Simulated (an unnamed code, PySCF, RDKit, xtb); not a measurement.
**Si2NH+: a search for the lowest isomer**

Task: start from the formula Si2NH+ (charge +1, odd number of electrons), draw up candidate structures, narrow them down in stages, and characterise the one that lies lowest at 298.15 K.

Plan: many cheap relaxations first (GFN2-xTB), then density-functional screening, relaxation at B3LYP/6-31G*, vibrations and a final energy. The numbers are computed, not measured.

6 further runs of the same task are left out: 6 set aside as unsound or not needed.

## Step 1: Drawing up candidates

All bonding patterns within simple valence rules are listed by program: one Lewis structure each, at most two rings and one unusual centre or charged pair. O–O, O–halogen and N–halogen bonds and N–N–N chains are not drawn. That gives 4 candidates.

```csv
label,SMILES,spin
c054,[Si]#[N+][SiH],doublet
c409,[NH+]1=[Si]=[Si]1,doublet
c442,[N]=[Si]=[SiH+],doublet
c866,[NH][Si]#[Si+],doublet
```

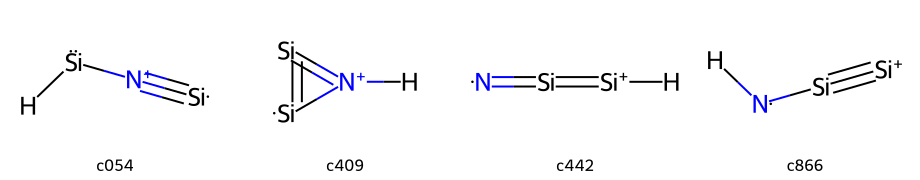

Structural formulas of the candidates.

Candidates are built by distance geometry, with a force field where one applies, in up to four conformers (letters a to d). 10 starts with atoms placed at random are added, to find patterns that the rules miss.

## Step 2: First filter: tight binding

All 14 starts are relaxed the same way. One of them, c226 (atoms placed at random), in full:

start.xyz reads:

```xyz
4
c226
N      1.152890    -0.498230    -0.513060
Si     0.485780     0.416320     1.192610
Si    -1.202180    -0.728410     0.688460
H      0.314690     1.311430     0.364490
```

The run is started by

```sh
$ xtb start.xyz --gfn 2 --opt --chrg 1 --uhf 1
```

Standard output (excerpt; [...] marks lines left out):

```text
* xtb version 6.7.1
[...]
          :  # basis functions                  25          :
[...]
          :  # electrons                        13          :
[...]
          :  Hamiltonian                  GFN2-xTB          :
[...]
          :  net charge                          1          :
          :  unpaired electrons                  1          :
[...]
   *** convergence criteria satisfied after 28 iterations ***
[...]
   *** GEOMETRY OPTIMIZATION CONVERGED AFTER 27 ITERATIONS ***
[...]
   *** convergence criteria satisfied after 3 iterations ***
[...]
         ::                     SUMMARY                     ::
         :::::::::::::::::::::::::::::::::::::::::::::::::::::
         :: total energy              -6.426768069646 Eh    ::
         :: gradient norm              0.000793860219 Eh/a0 ::
         :: HOMO-LUMO gap              1.217070690194 eV    ::
         ::.................................................::
         :: SCC energy                -6.493165165427 Eh    ::
         :: -> isotropic ES            0.100471124706 Eh    ::
         :: -> anisotropic ES         -0.007125084681 Eh    ::
         :: -> anisotropic XC         -0.014974749617 Eh    ::
         :: -> dispersion             -0.002260222825 Eh    ::
         :: repulsion energy           0.066397095781 Eh    ::
         :: add. restraining           0.000000000000 Eh    ::
         :: total charge               1.000000000000 e     ::
         :::::::::::::::::::::::::::::::::::::::::::::::::::::
[...]
         7        1.0000           -0.5085415             -13.8381 (HOMO)
         8                         -0.4638149             -12.6210 (LUMO)
[...]
          | TOTAL ENERGY               -6.426768069646 Eh   |
          | GRADIENT NORM               0.000793860219 Eh/α |
          | HOMO-LUMO GAP               1.217070690194 eV   |
           -------------------------------------------------
[...]
```

## Step 3: The minima found

13 of the 14 relaxations converged; 8 ended on a minimum already found. 5 distinct structures remain:

| label | start | SMILES after | spin | energy (kcal/mol) |
| --- | --- | --- | --- | --- |
| c885 | random and drawn | [Si]#[N+][SiH] | doublet | 0.0 |
| c719 | random and drawn | [NH]1[Si][Si]1 ‡ | doublet | 4.6 |
| c866a | drawn | [NH][Si][Si] ‡ | doublet | 7.7 |
| c279 | random | [Si][NH][Si] ‡ | doublet | 11.7 |
| c536 | random and drawn | [N]=[Si]=[SiH+] | doublet | 48.9 |

‡ marks the bonded skeleton alone, with all bonds drawn single: no Lewis structure was assigned that passes a check against the bond lengths.

GFN2-xTB has no spin polarisation, so it can't rank spin states and is rough for open shells.

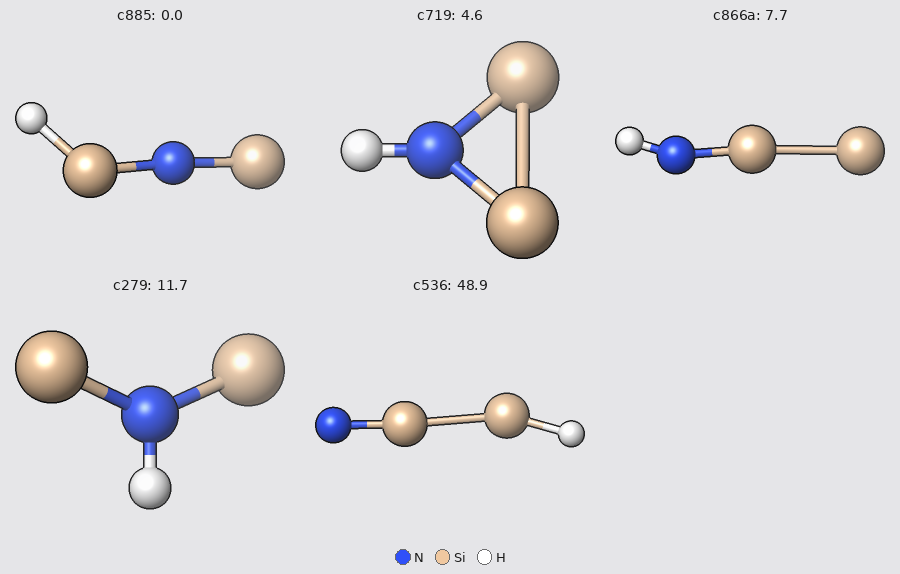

The 5 lowest minima that did not fall apart, with their GFN2-xTB energies in kcal/mol.

## Step 4: Screening with a density functional

A choice of the minima (the low ones first, few conformers of a pattern, up to a cap) and the lowest that fell apart get a single point at r2SCAN-D4/def2-SVP on the tight-binding geometry, and one at HF/STO-3G for comparison. The first, c885:

input.yaml reads:

```yaml
basis:
  gaussian: {orbitals: def2-SVP}
crystal:
  periodic: [false, false, false]
  atoms:
    - {symbol: "N", position_ang: [-0.244489, 0.601235, 0.665339]}
    - {symbol: Si, position_ang: [-0.449802, -0.049941, 2.162833]}
    - {symbol: Si, position_ang: [-0.053765, 1.373449, -0.781395]}
    - {symbol: H, position_ang: [0.186086, 0.745337, -2.073817]}
total_charge: 1
magnetization: {spin_polarized: true, initial_magnetization: 1}
hamiltonian: {xc: {name: r2SCAN}, dispersion: d4}
scf: {lower_state_search: "off"}
```

The run is started by

```sh
$ dft run input.yaml --threads 1 --pin off --max-ram 2610MiB --events-out events.jsonl --progress --plain --runs-dir runs
```

Standard output (excerpt; [...] marks lines left out):

```text
Warning: RAYON_NUM_THREADS=1 ignored (pool sized by the plan → 1); use --threads N
Functional definition: r2SCAN
  name "r2SCAN"
[...]
622 factors; their error is unknown
[...]
mean field -17243.65757828 eV, -633.6927278308 hartree, gradient 5.2e-6 eV, S^2 0.757028; 0 other end points of the search recorded, 0 dependent functions left out
reference -17243.65758926 eV, -633.6927282343 hartree; 18, 17 occupied and 37, 38 virtual orbitals, 622 factors
Total energy: -17243.67768785 eV, -633.6934668441 hartree
Checks for a lower state left out: stability, starts, cluster_reference, orbital_swaps, neighbouring_geometries, increment
```

Wall time 2.6 s (1 thread of Arm Neoverse V1, shared host).

Relative energies in kcal/mol, each column from its lowest structure that stays in one piece:

```
label            SMILES     spin  GFN2-xTB  HF/STO-3G  r2SCAN-D4/def2-SVP
 c719  [NH]1[Si][Si]1 ‡  doublet       4.6        0.0                 0.0
 c885    [Si]#[N+][SiH]  doublet       0.0       23.9                 9.9
 c279    [Si][NH][Si] ‡  doublet      11.7       12.8                17.6
c866a    [NH][Si][Si] ‡  doublet       7.7       65.6                58.9
```

‡ marks the bonded skeleton alone, with all bonds drawn single: no Lewis structure was assigned that passes a check against the bond lengths.

## Step 5: Third filter: density-functional geometries

3 candidates are relaxed at B3LYP/6-31G* (chosen among the lowest in one piece). The first, c719:

calc.py reads:

```python
from pyscf import gto, dft
from pyscf.geomopt.geometric_solver import kernel as optimise

mol = gto.M(
    atom=[
    ('N', (-0.130613, 0.127817, 0.601823)),
    ('Si', (-1.455011, -0.726462, -0.121119)),
    ('Si', (0.460176, 0.558962, -0.971119)),
    ('H', (0.172229, 0.304504, 1.552785)),
],
    spin=1,
    basis='6-31g*',
    max_memory=1860,
    charge=1,
    verbose=3,
)

ks = dft.UKS(mol, xc='b3lyp')
ks = ks.density_fit(auxbasis='def2-universal-jkfit')
ks.grids.level = 4
ks.max_cycle = 100
ks.conv_tol = 1e-10
converged, mol_eq = optimise(ks, maxsteps=100, convergence_set='GAU_TIGHT')
print('converged:', converged)
print(mol_eq.tostring())

ks.reset(mol_eq)
mol = mol_eq
ks.kernel()
if not ks.converged:
    ks = ks.newton().run(ks.mo_coeff, ks.mo_occ)
energy = ks.e_tot
print('E = %.10f Eh' % energy)
```

The run is started by

```sh
$ OMP_NUM_THREADS=1 python calc.py
```

Standard output:

```text
#|     Arguments passed to driver run_optimizer():      |#
convergence_set           GAU_TIGHT
maxiter                   100
----------------------------------------------------------
Custom engine selected.
Bonds will be generated from interatomic distances less than 1.20 times sum of covalent radii
12 internal coordinates being used (instead of 12 Cartesians)
Internal coordinate system (atoms numbered from 1):
Distance 1-2
Distance 1-3
Distance 1-4
Distance 2-3
Angle 2-1-4
Angle 3-1-4
Angle 1-2-3
Angle 1-3-2
Out-of-Plane 1-2-3-4
Dihedral 4-1-2-3
Dihedral 4-1-3-2
Translation-X 1-4
Translation-Y 1-4
Translation-Z 1-4
Rotation-A 1-4
Rotation-B 1-4
Rotation-C 1-4
> ===== Optimization Info: ====
> Job type: Energy minimization
> Maximum number of optimization cycles: 100
> Initial / maximum trust radius (Angstrom): 0.100 / 0.300
> Convergence Criteria:
> Will converge when all 5 criteria are reached:
>  |Delta-E| < 1.00e-06
>  RMS-Grad  < 1.00e-05
>  Max-Grad  < 1.50e-05
>  RMS-Disp  < 4.00e-05
>  Max-Disp  < 6.00e-05
> === End Optimization Info ===

Geometry optimization cycle 1
Cartesian coordinates (Angstrom)
 Atom        New coordinates             dX        dY        dZ
   N  -0.130613   0.127817   0.601823    0.000000  0.000000 -0.000000
  Si  -1.455011  -0.726462  -0.121119    0.000000  0.000000  0.000000
  Si   0.460176   0.558962  -0.971119   -0.000000  0.000000  0.000000
   H   0.172229   0.304504   1.552785    0.000000  0.000000  0.000000

WARN: Mole.unit (angstrom) is changed to Bohr

WARN: HOMO -0.179408152269203 >= LUMO -0.179408152269203

converged SCF energy = -634.021585325565  <S^2> = 0.75774268  2S+1 = 2.0077278
--------------- DFUKS_Scanner gradients ---------------
         x                y                z
0 N     0.0023333501     0.0012610518     0.0075511982
1 Si     0.0107868315     0.0072427872    -0.0040458873
2 Si    -0.0103190624    -0.0069162324     0.0051056876
3 H    -0.0028056032    -0.0015858768    -0.0086192909
----------------------------------------------
cycle 1: E = -634.021585326  dE = -634.022  norm(grad) = 0.0226782
Step    0 : Gradient = 1.134e-02/1.361e-02 (rms/max) Energy = -634.0215853256
Hessian Eigenvalues: 2.40786e-02 5.00000e-02 5.00000e-02 ... 3.03611e-01 3.14651e-01 4.53851e-01

Geometry optimization cycle 2
Cartesian coordinates (Angstrom)
 Atom        New coordinates             dX        dY        dZ
   N  -0.134373   0.126019   0.590644   -0.003760 -0.001798 -0.011179
  Si  -1.472876  -0.738765  -0.106137   -0.017865 -0.012303  0.014982
  Si   0.482058   0.573304  -0.973372    0.021882  0.014342 -0.002253
   H   0.172162   0.304189   1.551586   -0.000067 -0.000315 -0.001199
converged SCF energy = -634.022681685861  <S^2> = 0.75685865  2S+1 = 2.0068469
--------------- DFUKS_Scanner gradients ---------------
         x                y                z
0 N     0.0004281045     0.0002031671     0.0014622668
1 Si     0.0056877756     0.0038414756    -0.0030739212
2 Si    -0.0059692703    -0.0039789606     0.0020051419
3 H    -0.0001505457    -0.0000651047    -0.0004002228
----------------------------------------------
cycle 2: E = -634.022681686  dE = -0.00109636  norm(grad) = 0.0107047
Step    1 : Displace = 1.955e-02/2.634e-02 (rms/max) Trust = 1.000e-01 (=) Grad = 5.352e-03/7.520e-03 (rms/max) E (change) = -634.0226816859 (-1.096e-03) Quality = 1.518
Hessian Eigenvalues: 2.40763e-02 4.79950e-02 5.00000e-02 ... 3.07938e-01 3.14663e-01 5.10873e-01

Geometry optimization cycle 3
Cartesian coordinates (Angstrom)
 Atom        New coordinates             dX        dY        dZ
   N  -0.139923   0.123219   0.573814   -0.005550 -0.002800 -0.016830
  Si  -1.497072  -0.755618  -0.077615   -0.024197 -0.016854  0.028522
  Si   0.516313   0.595626  -0.970351    0.034255  0.022322  0.003021
   H   0.168043   0.301456   1.537544   -0.004119 -0.002733 -0.014042
converged SCF energy = -634.023360470367  <S^2> = 0.75559891  2S+1 = 2.0055911
--------------- DFUKS_Scanner gradients ---------------
         x                y                z
0 N    -0.0001295393    -0.0000599307    -0.0004122963
1 Si     0.0008798466     0.0006022941    -0.0010242125
2 Si    -0.0012400409    -0.0008205929    -0.0000508225
3 H     0.0004897210     0.0002759570     0.0014828227
----------------------------------------------
cycle 3: E = -634.02336047  dE = -0.000678785  norm(grad) = 0.00266546
Step    2 : Displace = 3.125e-02/4.096e-02 (rms/max) Trust = 1.414e-01 (+) Grad = 1.333e-03/1.586e-03 (rms/max) E (change) = -634.0233604704 (-6.788e-04) Quality = 1.201
Hessian Eigenvalues: 2.40763e-02 3.65913e-02 5.00000e-02 ... 3.08048e-01 3.14677e-01 5.15116e-01

Geometry optimization cycle 4
Cartesian coordinates (Angstrom)
 Atom        New coordinates             dX        dY        dZ
   N  -0.141722   0.122213   0.568187   -0.001799 -0.001006 -0.005627
  Si  -1.504060  -0.760468  -0.067214   -0.006988 -0.004849  0.010401
  Si   0.527373   0.602862  -0.967963    0.011060  0.007236  0.002387
   H   0.165838   0.300185   1.530749   -0.002205 -0.001270 -0.006795
converged SCF energy = -634.023412988275  <S^2> = 0.75523369  2S+1 = 2.0052269
--------------- DFUKS_Scanner gradients ---------------
         x                y                z
0 N    -0.0000352087    -0.0000050452    -0.0001337710
1 Si     0.0000573038     0.0000379028    -0.0001961043
2 Si    -0.0001597235    -0.0001079557    -0.0000678745
3 H     0.0001394343     0.0000719076     0.0003936744
----------------------------------------------
cycle 4: E = -634.023412988  dE = -5.25179e-05  norm(grad) = 0.000532637
Step    3 : Displace = 1.060e-02/1.339e-02 (rms/max) Trust = 2.000e-01 (+) Grad = 2.663e-04/4.238e-04 (rms/max) E (change) = -634.0234129883 (-5.252e-05) Quality = 1.151
Hessian Eigenvalues: 2.40780e-02 3.17353e-02 5.00000e-02 ... 3.05761e-01 3.14641e-01 5.04090e-01

Geometry optimization cycle 5
Cartesian coordinates (Angstrom)
 Atom        New coordinates             dX        dY        dZ
   N  -0.142045   0.122016   0.567179   -0.000323 -0.000197 -0.001008
  Si  -1.505244  -0.761227  -0.065161   -0.001184 -0.000760  0.002053
  Si   0.529358   0.604212  -0.967369    0.001984  0.001350  0.000594
   H   0.165281   0.299956   1.529345   -0.000557 -0.000230 -0.001404
converged SCF energy = -634.023414470794  <S^2> = 0.75516993  2S+1 = 2.0051633
--------------- DFUKS_Scanner gradients ---------------
         x                y                z
0 N     0.0000003432     0.0000066930    -0.0000082649
1 Si    -0.0000155575    -0.0000128744    -0.0000162622
2 Si     0.0000006529    -0.0000017560    -0.0000095258
3 H     0.0000166879     0.0000045967     0.0000300393
----------------------------------------------
cycle 5: E = -634.023414471  dE = -1.48252e-06  norm(grad) = 4.56256e-05
Step    4 : Displace = 1.986e-03/2.452e-03 (rms/max) Trust = 2.828e-01 (+) Grad = 2.281e-05/3.467e-05 (rms/max) E (change) = -634.0234144708 (-1.483e-06) Quality = 1.045
Hessian Eigenvalues: 2.40537e-02 3.14099e-02 4.99998e-02 ... 3.02596e-01 3.14491e-01 4.95626e-01

Geometry optimization cycle 6
Cartesian coordinates (Angstrom)
 Atom        New coordinates             dX        dY        dZ
   N  -0.142064   0.122025   0.567184   -0.000018  0.000009  0.000004
  Si  -1.505282  -0.761193  -0.065034   -0.000039  0.000034  0.000128
  Si   0.529400   0.604287  -0.967302    0.000042  0.000075  0.000067
   H   0.165202   0.299986   1.529324   -0.000079  0.000031 -0.000020
converged SCF energy = -634.023414475646  <S^2> = 0.75516808  2S+1 = 2.0051614
--------------- DFUKS_Scanner gradients ---------------
         x                y                z
0 N     0.0000012579     0.0000029086    -0.0000009897
1 Si    -0.0000047580    -0.0000050897    -0.0000033463
2 Si     0.0000016551    -0.0000003289    -0.0000010215
3 H     0.0000039751    -0.0000008330     0.0000013438
----------------------------------------------
cycle 6: E = -634.023414476  dE = -4.85181e-09  norm(grad) = 9.64134e-06
Step    5 : Displace = 7.564e-05/8.786e-05 (rms/max) Trust = 3.000e-01 (+) Grad = 4.821e-06/7.729e-06 (rms/max) E (change) = -634.0234144756 (-4.852e-09) Quality = 1.159
Hessian Eigenvalues: 2.23263e-02 3.28980e-02 4.52266e-02 ... 2.85330e-01 3.13932e-01 4.99460e-01

Geometry optimization cycle 7
Cartesian coordinates (Angstrom)
 Atom        New coordinates             dX        dY        dZ
   N  -0.142086   0.122059   0.567237   -0.000022  0.000034  0.000054
  Si  -1.505303  -0.761133  -0.064970   -0.000021  0.000060  0.000064
  Si   0.529380   0.604330  -0.967243   -0.000019  0.000044  0.000059
   H   0.165143   0.300039   1.529377   -0.000059  0.000053  0.000053
converged SCF energy = -634.023414475945  <S^2> = 0.75516773  2S+1 = 2.0051611
--------------- DFUKS_Scanner gradients ---------------
         x                y                z
0 N     0.0000008419    -0.0000000315     0.0000000389
1 Si     0.0000012560    -0.0000005902     0.0000000350
2 Si     0.0000000882    -0.0000007922     0.0000007473
3 H    -0.0000000592    -0.0000019283    -0.0000048365
----------------------------------------------
cycle 7: E = -634.023414476  dE = -2.98769e-10  norm(grad) = 5.56288e-06
Step    6 : Displace = 1.689e-05/1.969e-05 (rms/max) Trust = 3.000e-01 (=) Grad = 2.781e-06/5.207e-06 (rms/max) E (change) = -634.0234144759 (-2.988e-10) Quality = 0.441
Hessian Eigenvalues: 2.23263e-02 3.28980e-02 4.52266e-02 ... 2.85330e-01 3.13932e-01 4.99460e-01
Converged! =D

converged: True
N          -0.14208588        0.12205904        0.56723729
Si         -1.50530346       -0.76113336       -0.06496994
Si          0.52938023        0.60433011       -0.96724256
H           0.16514268        0.30003946        1.52937691

WARN: HOMO -0.169511560955599 >= LUMO -0.169511560955601

converged SCF energy = -634.023414475941  <S^2> = 0.75516767  2S+1 = 2.005161
E = -634.0234144759 Eh
```

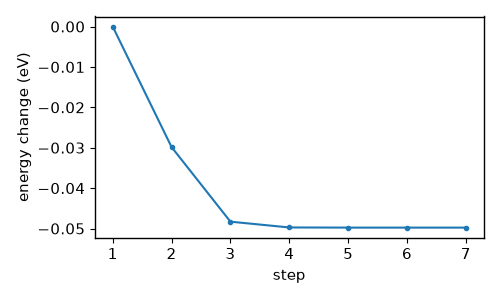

Energy along the run, all evaluated steps.

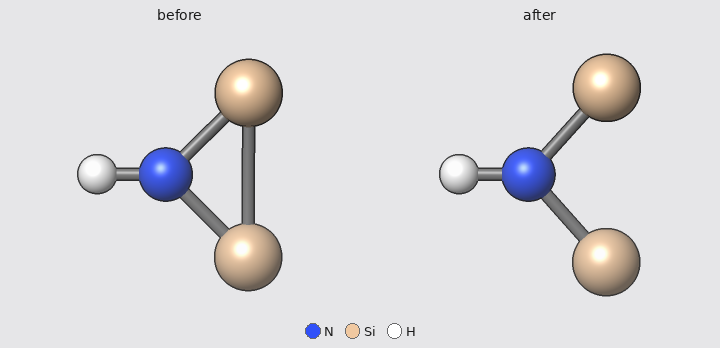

Before and after, at one scale.

After the run. Bond lengths: N1–Si2 1.743 Å, N1–Si3 1.743 Å, N1–H4 1.026 Å. Angles: Si2–N1–Si3 97.0°, Si2–N1–H4 131.5°, Si3–N1–H4 131.5°. A long bond or contact: Si2–Si3 2.611 Å.

## Step 6: The relaxed candidates

```
label     spin  r2SCAN-D4/def2-SVP (kcal/mol)  B3LYP/6-31G*, relaxed (kcal/mol)                  note
 c279  doublet                           17.6                               0.0  same minimum as c719
 c719  doublet                            0.0                               0.0
 c885  doublet                            9.9                               7.5
```

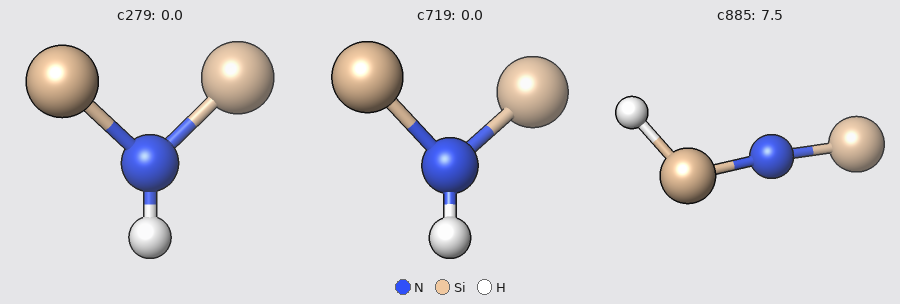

The relaxed structures, with energies at B3LYP/6-31G* in kcal/mol.

## Step 7: Are they minima? Harmonic frequencies

The lowest few in one piece go on as finalists. Harmonic vibrations at B3LYP/6-31G* test each finalist and give the zero-point energy and the thermal terms. The first, c719:

input.yaml reads:

```yaml
crystal:
  periodic: [false, false, false]
  atoms:
    - {symbol: N, position_ang: [-0.142086, 0.122059, 0.567237]}
    - {symbol: Si, position_ang: [-1.505303, -0.761133, -0.064970]}
    - {symbol: Si, position_ang: [0.529380, 0.604330, -0.967243]}
    - {symbol: H, position_ang: [0.165143, 0.300039, 1.529377]}
basis:
  gaussian: {orbitals: 6-31G_st_-spherical.json}
total_charge: 1
magnetization: {spin_polarized: true, initial_magnetization: 1}
hamiltonian: {xc: {name: B3LYP}}
scf: {lower_state_search: off}
phonons: {}
```

The basis set 6-31G* is read from a file made from the Basis Set Exchange's data (not shown).

The run is started by

```sh
$ dft run input.yaml --threads 1 --pin off --max-ram 2610MiB --events-out events.jsonl --progress --plain --runs-dir runs
```

Standard output (excerpt; [...] marks lines left out):

```text
Warning: RAYON_NUM_THREADS=1 ignored (pool sized by the plan → 1); use --threads N
Functional definition: B3LYP
  name "B3LYP"
[...]
537 factors; integrals over basis functions are off by at most 3.8e-4 eV
[...]
mean field -17252.65477239 eV, -634.0233686159 hartree, gradient 2.7e-6 eV, S^2 0.755167; 0 other end points of the search recorded, 0 dependent functions left out
[...]
Atom 1 at    -1.505303    -0.761133    -0.064970 Å, force    -0.000003     0.000038     0.000257 eV/Å
Atom 2 at     0.529380     0.604330    -0.967243 Å, force     0.000096     0.000105     0.000197 eV/Å
Atom 3 at     0.165143     0.300039     1.529377 Å, force     0.000124     0.000172     0.000624 eV/Å
Dipole moment:     0.060176     0.034845     0.188430 e Å
Vibrations: 234.46 650.46 670.05 836.90 946.75 3453.39 cm⁻¹, zero-point energy 0.421051 eV
Checks for a lower state left out: stability, starts, cluster_reference, orbital_swaps, neighbouring_geometries, increment
```

Wall time 38 s (1 thread of Arm Neoverse V1, shared host).

## Step 8: Zero-point energy and free-energy terms

At 298.15 K and 1 atm, ideal gas, rigid rotor and harmonic oscillator:

```csv
label,SMILES,spin,point group,lowest mode (cm⁻¹),zero-point (kcal/mol),G − E (kcal/mol)
c719,[NH]1[Si][Si]1 ‡,doublet,C2v,234,9.7,-6.8
c885,[Si]#[N+][SiH],doublet,Cs,200,7.4,-9.4
```

‡ marks the bonded skeleton alone, with all bonds drawn single: no Lewis structure was assigned that passes a check against the bond lengths.

(Part 1 of 2 ends here.)
